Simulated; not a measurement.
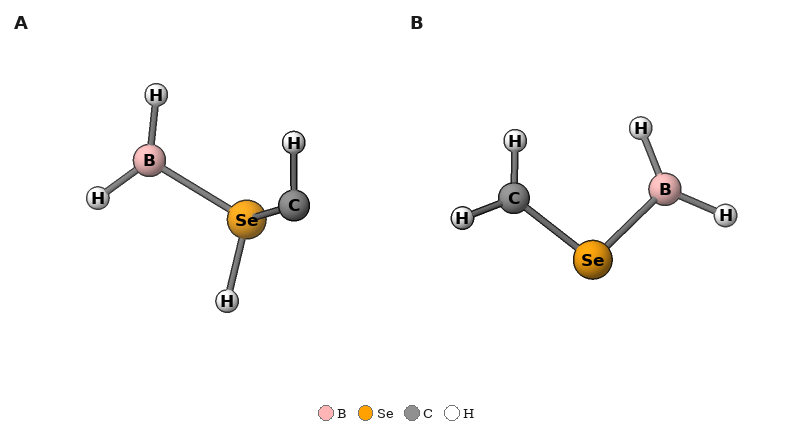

2 stationary structures of one formula. The species has charge +1 and is a spin singlet. Geometries: PBE0-D4/def2-TZVP. Electronic energies: RHF-CCSD(T) (frozen core)/def2-TZVPP, without zero-point energy. No frequency run is at hand to confirm each as a minimum. Each is one conformer, not always the lowest.

Which is lowest in energy, and by how much?

B is lowest (Cs); A lies 3.423 eV above it (C1).

Give E(B) − E(A) in eV at these levels too: PBE0-D4/def2-TZVPP; RHF-CCSD(T) (frozen core)/def2-TZVPP; r2SCAN-D4/def2-TZVPP; PBE-D4/def2-TZVPP; ωB97M-V/def2-TZVPP; B3LYP-D4/def2-TZVPP; PBE0-D4/def2-TZVP.

```tsv
level	E(B) − E(A) (eV)
PBE0-D4/def2-TZVPP	−3.440
RHF-CCSD(T) (frozen core)/def2-TZVPP	−3.423
r2SCAN-D4/def2-TZVPP	−3.414
PBE-D4/def2-TZVPP	−3.386
ωB97M-V/def2-TZVPP	−3.412
B3LYP-D4/def2-TZVPP	−3.425
PBE0-D4/def2-TZVP	−3.443
```

Run times: 14 timed runs behind this (inputs of 7 atoms) needed 1.5 to 27 s of wall time each (median 2.7 s), on 2 threads of Intel Xeon. The hosts were shared, so the times are rough. The program was a development build.
